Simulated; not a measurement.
**Mending a single-point calculation on MoSe$_{2}$**

System: MoSe$_{2}$ (slab, 6 atoms in the cell).
Method of run A: DFT, PBE, dispersion d3bj, plane waves, PAW, PAW set soft_1.

Text and figures count atoms from 1; the logs count them from 0 in places.

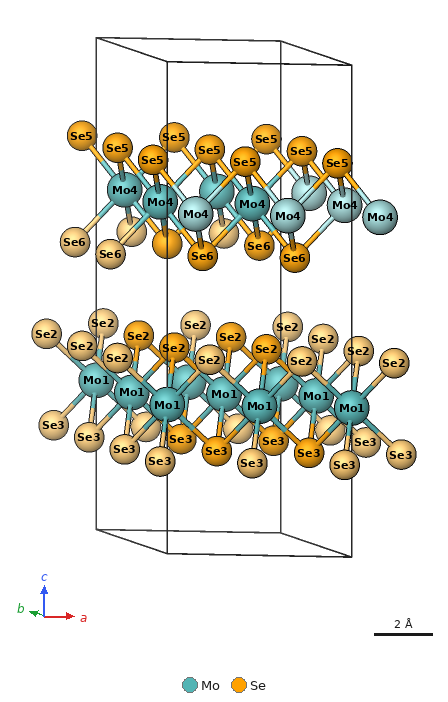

**Figure 1.** The structure (ball-and-stick view of the 2 × 2 repeat of the cell, with the vacuum cut short, seen slightly off an axis; neighbours outside the cell are drawn fainter; atoms are numbered from 1 in the order of the input). An atom can appear more than once, as a periodic image. Near neighbours in the periodic cell (some may lie outside the picture): Mo has 6 Se at 2.55 Å; Se has 3 Mo at 2.55 Å.

**Input file, run A**
```yaml
crystal:
  lattice:
    - [3.2339993172, 0.0, 0.0]
    - [-1.6169996586, 2.8007255645, 0.0]
    - [0.0, 0.0, 24.4440464976]
  atoms:
    - { symbol: Mo, position: [0.0, 0.0, 0.2551137196] }
    - { symbol: Se, position: [0.3333333333, 0.6666666667, 0.3261335332] }
    - { symbol: Se, position: [0.6666666667, 0.3333333333, 0.1840939061] }
    - { symbol: Mo, position: [1.2222222222, 0.7777777778, 0.5333828372] }
    - { symbol: Se, position: [0.8888888889, 0.1111111111, 0.6044026507] }
    - { symbol: Se, position: [0.5555555556, 0.4444444444, 0.4623630236] }
basis:
  ecutwfc: "40 Ry/bohr"
kpoints:
  mp_grid: { grid: [12, 12, 1] }
hamiltonian:
  xc: pbe
  pseudopotentials: { kind: paw, paw: { folder: soft_1 } }
  dispersion: d3bj
scf:
  occupations: { method: gaussian, width: 0.1 }
  max_iter: 50
output:
  forces: true
  eigenvalues: true
efield:
  axis: 3
  dipole_correction: true
  ramp_width: 0.04
```

Launched with:
```bash
dft run input.yaml --threads 4 --pin off --max-ram 12288MiB --backend cpu --events-out ev --progress --plain --runs-dir out
```

Hardware: 4 threads of Arm Neoverse N1, 98 GiB of memory available, shared host.

**Output (run A)**
```
Error: YAML parse error: error: line 14 column 12: unknown unit factor `Ry/bohr`
  --> <input>:14:12
   |
12 |     - { symbol: Se, position: [0.5555555556, 0.4444444444, 0.4623630236] }
13 | basis:
14 |   ecutwfc: "40 Ry/bohr"
   |            ^ unknown unit factor `Ry/bohr`
15 | kpoints:
16 |   mp_grid: { grid: [12, 12, 1] }
   |
```

### What should be changed in this input?

This input holds a deliberate fault: a cutoff in the wrong unit (`basis.ecutwfc`). The program refused the input: “YAML parse error: error: line 14 column 12: unknown unit factor `Ry/bohr` --> <input>:14:12 | 12 | - { symbol: Se, position: [0.5555555556, 0.4444444444, 0.4623630236] } 13 | basis: 14 | ecutwfc: "40 Ry/bohr" | ^ unknown unit factor `Ry/bohr` 15 | kpoints: 16 | mp_grid: { grid: [12, 12, 1] } |”

A run of the same system that converges differs from this input as follows (lines with − go, lines with + come):
```diff
-  ecutwfc: "40 Ry/bohr"
+  ecutwfc: 420
-  max_iter: 50
```

**Output, shortened to warnings, some set-up lines, iterations and results (run B)**
```
Basis set: ecut = 420 eV, 4401 PW (Γ), exchange–correlation on 48×48×360 points (8 copies of the dense FFT grid, shifted against one another)
Symmetry: 2 space group operations
k-points: 43 of 144 (time reversal used)
Initial density: superposition of atomic densities (neutral atoms: chi_scale 0, normalization atom)
[...]
SCF iter   1: F=—  HF=-31795.460414 eV  |F-HF|=—  |Δ(HF+E_count)|=         —  Δρ=5.10e-2  dr2=9.02e0  ethr=3.10e-3  p=0.000 e·Å  D=4.66e-8 V/Å  ΔV_dip=-0.00 eV  …
SCF iter   2: F=—  HF=-31794.555579 eV  |F-HF|=—  |Δ(HF+E_count)|=   9.05e-1  Δρ=4.13e-2  dr2=5.69e0  ethr=3.10e-3  p=-0.001 e·Å  D=-5.43e-4 V/Å  ΔV_dip=0.01 eV  …
SCF iter   3: F=—  HF=-31793.570368 eV  |F-HF|=—  |Δ(HF+E_count)|=   9.85e-1  Δρ=6.87e-3  dr2=2.14e-1  ethr=3.10e-3  p=-0.002 e·Å  D=-1.55e-3 V/Å  ΔV_dip=0.04 eV  …
SCF iter   4: F=—  HF=-31793.544829 eV  |F-HF|=—  |Δ(HF+E_count)|=   2.55e-2  Δρ=1.19e-3  dr2=6.25e-3  ethr=2.33e-4  p=-0.000 e·Å  D=-3.72e-4 V/Å  ΔV_dip=0.01 eV  …
SCF iter   5: F=—  HF=-31793.542976 eV  |F-HF|=—  |Δ(HF+E_count)|=   1.85e-3  Δρ=3.52e-4  dr2=1.27e-4  ethr=6.80e-6  p=-0.001 e·Å  D=-5.72e-4 V/Å  ΔV_dip=0.01 eV  …
SCF iter   6: F=—  HF=-31793.543121 eV  |F-HF|=—  |Δ(HF+E_count)|=   1.45e-4  Δρ=7.13e-5  dr2=9.67e-6  ethr=1.39e-7  p=-0.001 e·Å  D=-4.76e-4 V/Å  ΔV_dip=0.01 eV  …
SCF iter   7: F=—  HF=-31793.543035 eV  |F-HF|=—  |Δ(HF+E_count)|=   8.61e-5  Δρ=1.83e-5  dr2=1.00e-6  ethr=1.05e-8  p=-0.001 e·Å  D=-4.59e-4 V/Å  ΔV_dip=0.01 eV  …
SCF iter   8: F=-31793.543035 eV  HF=-31793.543035 eV  |F-HF|=5.32e-9  |Δ(HF+E_count)|=   1.32e-7  Δρ=5.42e-6  dr2=8.97e-8  ethr=1.09e-10  p=-0.001 e·Å  D=-4.56e-4 V/Å  …
SCF 1 converged in 8 iterations: F = -31793.543035 eV  dr2 = 8.97e-8
SCF converged after 8 iterations
Free energy (F): -31793.543035 eV
Harris-Foulkes:  -31793.543035 eV  (|F-HF|=5.32e-9)
Internal energy: -31793.530211 eV  (E = F + TS)
E sigma→0 (E₀):  -31793.536623 eV
Entropy (-TS):   -0.012824 eV (-2.137 meV/atom)
Fermi energy:    4.753356 eV
Dipole field:    D = -0.000448 V/Å  (p = -0.000548 e·Å, saw-weighted, corrected)
Work function:   Φ+ = 4.5742 eV   Φ− = 4.5632 eV
Levels:          The Fermi level and band energies are counted from a zero that moves with the ramp; work functions are not
--- Per-component energies (eV) ---
  E_band       = -2368.022751
  E_kinetic    = 1288.221669
  E_local      = -89777.654948  (includes V_loc(G=0)·N_el)
  E_nonlocal   = -1118.657248
  E_hartree    = 44557.187834
  E_xc         = -693.631638
  E_vxc        = -802.080957  (∫ρ·V_xc dr)
  E_paw        = -14944.303584  (= ΣΔE_a)
  E_vpaw       = -1072.235594  (= ΣTr[D̂ρ^β])
  E_aug_tail   = -0.001374  (compensation charges beyond the density's cutoff)
  E_efield     = 0.000000  (sawtooth field / dipole correction)
  E_vefield    = 0.000000  (∫n·V_field dr)
  E_ewald      = 28897.746219
  E_disp       = -2.437141  (pairwise vdW)
  E_smearing   = -0.012824  (= −TS)
  E_closure    = -0.000000  (closes the sum)
  Σ components = -31793.543035   (vs F -31793.543035, Δ=0.00e0)
--- Forces (eV/Å), atoms counted from 1 ---
  atom   1  Mo    -0.01967864     0.01136147     0.02032450
  atom   2  Se    -0.03637425     0.02100068     0.03230313
  atom   3  Se    -0.00025959     0.00014987     0.03977713
  atom   4  Mo     0.00791069    -0.00456724    -0.02553968
  atom   5  Se     0.00364699    -0.00210559    -0.03641756
  atom   6  Se     0.04475632    -0.02584007    -0.03042983
  max |Σ_I F_I| component: 1.77e-5 eV/Å
```

**The two runs side by side**

```tsv
quantity	run A	run B
outcome	refused	converged
free energy per atom (eV)	–	−5298.9238
gap on the mesh (eV)	–	0.00
work function (eV)	–	4.57
largest force (eV/Å)	–	0.060
SCF iterations	–	8
irreducible k-points	–	43
plane waves at Γ	–	4401
```
